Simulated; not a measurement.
CH₂OS₂: phonon calculation

- system: CH₂OS₂, SMILES OSC=S
- method: RKS LDA/def2-SVP

It belongs to a series of runs on one base structure; here: vibrations at the highest image of the band. Figures and captions count atoms from 1; the log counts them from 0 in places.

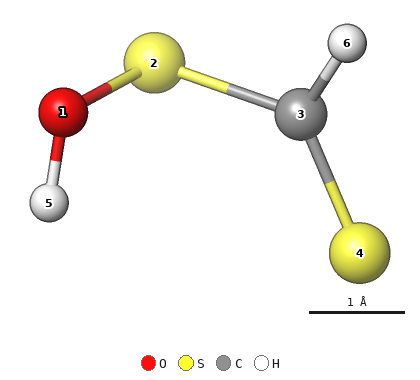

Figure 1. The input geometry (ball-and-stick view, seen on its broad side; atoms are numbered from 1 in the order of the input).

Input:
```yaml
crystal:
  periodic: [false, false, false]
  atoms:
    - { symbol: O, position_ang: [-0.597998, 1.512066, -0.307507] }
    - { symbol: S, position_ang: [0.680977, 0.589967, -0.889055] }
    - { symbol: C, position_ang: [0.556785, -0.697444, 0.361617] }
    - { symbol: S, position_ang: [-0.377746, -2.004586, 0.22289] }
    - { symbol: H, position_ang: [-1.411129, 1.099541, -0.673057] }
    - { symbol: H, position_ang: [1.14911, -0.499543, 1.285113] }
basis:
  gaussian: { orbitals: def2-SVP }
hamiltonian:
  xc: lda
phonons: {}
```

Launched with:
```bash
dft run input.yaml --threads 1 --pin off --max-ram 2048MiB --backend cpu --events-out ev --progress --plain --runs-dir out
```

What the program printed:
```
Engine: dft, x86_64-unknown-linux-gnu
Functional definition: SPW92
  exchange = slater_x
  correlation = pw_c
827 factors; their error is unknown
mean field evaluation 1: about -24669.3701 eV, gradient 6.1e1 eV
mean field evaluation 2: about -24626.5256 eV, gradient 1.4e2 eV
mean field evaluation 4: about -24676.0615 eV, gradient 2.2e1 eV
mean field evaluation 8: about -24677.2290 eV, gradient 9.9e-2 eV
mean field evaluation 16: about -24677.1790 eV, gradient 2.2e-5 eV
mean field -24677.17899826 eV, -906.8696013933 hartree, gradient 2.2e-5 eV, S^2 0.000000; 1 other end points of the search recorded, 0 dependent functions left out
the calculation of the forces begins
reference -24677.17901892 eV, -906.8696021526 hartree; 24, 24 occupied and 50, 50 virtual orbitals, 827 factors
these checks for a lower state are left out or cut short: stability, starts, cluster_reference, orbital_swaps, neighbouring_geometries, increment
827 factors; their error is unknown
mean field -24677.17882445 eV, -906.8695950061 hartree, gradient 1.2e-6 eV, S^2 0.000000; 0 other end points of the search recorded, 0 dependent functions left out
[... from here on the field's lines of each further geometry are left out, up to the last ...]
the calculation of the forces begins
reference -24677.17895687 eV, -906.8695998723 hartree; 24, 24 occupied and 50, 50 virtual orbitals, 827 factors
these checks for a lower state are left out or cut short: stability, starts, cluster_reference, orbital_swaps, neighbouring_geometries, increment
827 factors; their error is unknown
mean field -24677.17892227 eV, -906.8695986008 hartree, gradient 2.3e-6 eV, S^2 0.000000; 0 other end points of the search recorded, 0 dependent functions left out
the calculation of the forces begins
reference -24677.17894293 eV, -906.8695993602 hartree; 24, 24 occupied and 50, 50 virtual orbitals, 827 factors
WARN: phonons: modes at or below zero, which the zero-point energy, F, S and C_V leave out: 1, the lowest at -331.02 cm⁻¹. A minimum has none, and a first-order saddle one
Total energy: -24677.17901892 eV, -906.8696021526 hartree
Atom 0 at    -0.597998     1.512066    -0.307507 Å, force    -0.012535    -0.001014     0.002658 eV/Å
Atom 1 at     0.680977     0.589967    -0.889055 Å, force     0.003382    -0.004881    -0.001679 eV/Å
Atom 2 at     0.556785    -0.697444     0.361617 Å, force     0.009889     0.007253    -0.012089 eV/Å
Atom 3 at    -0.377746    -2.004586     0.222890 Å, force    -0.002048    -0.001715     0.005905 eV/Å
Atom 4 at    -1.411129     1.099541    -0.673057 Å, force     0.009082     0.003228     0.002506 eV/Å
Atom 5 at     1.149110    -0.499543     1.285113 Å, force    -0.007770    -0.002870     0.002698 eV/Å
Dipole moment:    -0.096402    -0.099316     0.003248 e Å
Vibrations: -331.02 170.39 312.40 442.80 675.74 764.57 773.03 1081.87 1108.60 1190.05 3004.29 3628.50 cm⁻¹, zero-point energy 0.815335 eV
```

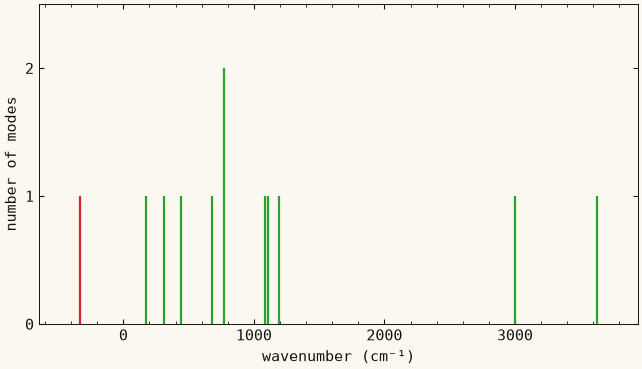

Figure 2. Harmonic vibrational wavenumbers from the force constants; neighbouring modes closer than 18 cm⁻¹ are counted in one stick, and imaginary ones are drawn at negative wavenumbers. 12 modes from 331i to 3628 cm⁻¹, 1 imaginary beyond 8i (331i cm⁻¹): a first-order saddle point, if the geometry is stationary.

Summary:

```tsv
quantity	value
outcome	converged
total energy	−24677.1790 eV
mean-field energy	−24677.1790 eV
largest force (length of the vector)	0.017 eV/Å
hardware	1 thread of Intel Xeon (Emerald Rapids), 360 GiB of memory available, shared host
wall time	19 s
peak memory	0.25 GiB
```
